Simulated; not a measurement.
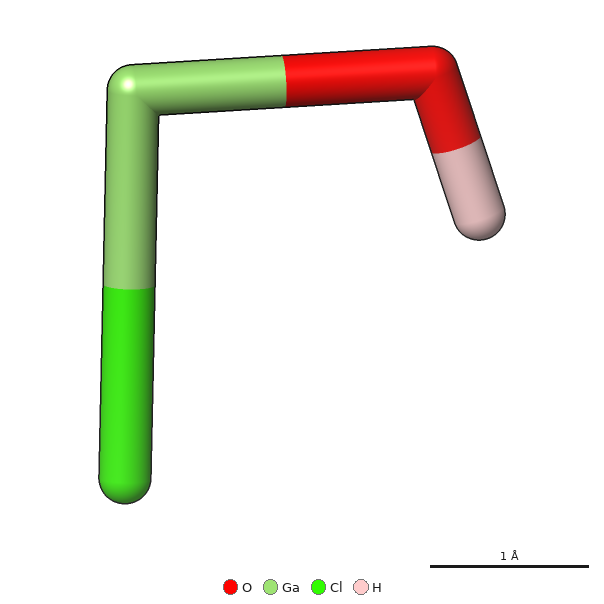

A stick model of a molecule. Every bond is drawn as one stick, whatever its order.

The species has charge −1 and is a spin singlet. The computed structure is the end point of a PBE-D4/def2-SVPD optimisation. No frequency run is at hand to confirm it as a minimum.

What does the picture show?

The species is ClGaHO⁻. The point group is Cs. All atoms lie on one plane. Coordination: 1 O bent; 1 Ga bent.

Timing: the run behind this (4 atoms in its input) needed 32 s (wall time) on 2 threads of Intel Xeon Platinum 8375C. The host was shared, and the program was a development build.
